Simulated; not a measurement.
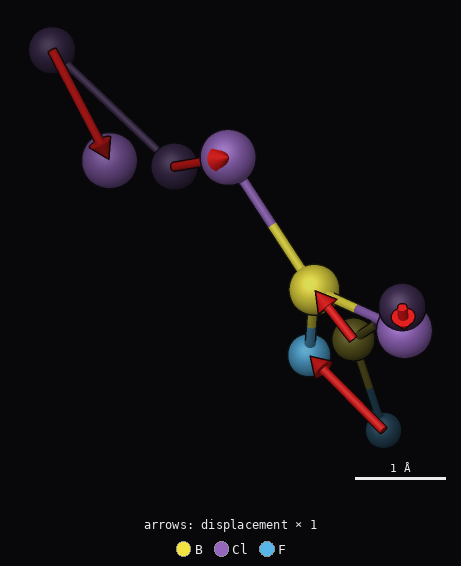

This is a relaxation of BCl3F (multiplicity 2). The starting structure is drawn faded, the final one solid; red arrows show the displacements, at their true length. The two geometries are superimposed by the best rigid fit.

A ball-and-stick model, seen from a free direction.

The run was meant to prepare an end point of a later path (reaction) calculation, from a guessed geometry; whether the relaxed structure still is that end point isn't judged here.

All numbers below come from UKS PBE-D4/6-31G*. (collinear spin; force threshold 0.03 eV/Å; at most 50 steps)

### Describe the change and its energy.

After 16 accepted moves (17 points after the start) the energy has fallen by 2.682 eV. The largest force component goes from 1.3 to 0.011 eV/Å. The line search rejected the trial step at point 10 of the run, counted from 0. A Cl atom moves most after the best rigid fit: 1.46 Å. By element the largest moves are Cl 1.46 Å, F 1.26 Å, B 0.71 Å. Among the contacts that change: B–Cl 3.043 → 1.774 Å, Cl–Cl 4.115 → 3.042 Å, Cl–Cl 2.067 → 2.819 Å, B–Cl 1.730 → 1.747 Å. New bonds form, among them: B–Cl (3.04 → 1.77 Å). Bonds break, among them: Cl–Cl (2.07 → 2.82 Å). Bond angles that change, for instance: F–B–Cl 127.4° → 121.3°. The run took 25 s on 4 threads of Arm Neoverse V2 (shared host), peak memory 0.2 GiB.

Limits of the set-up: the start holds two separate molecules, 3.0 Å apart at their closest, whose relative position is a soft coordinate.
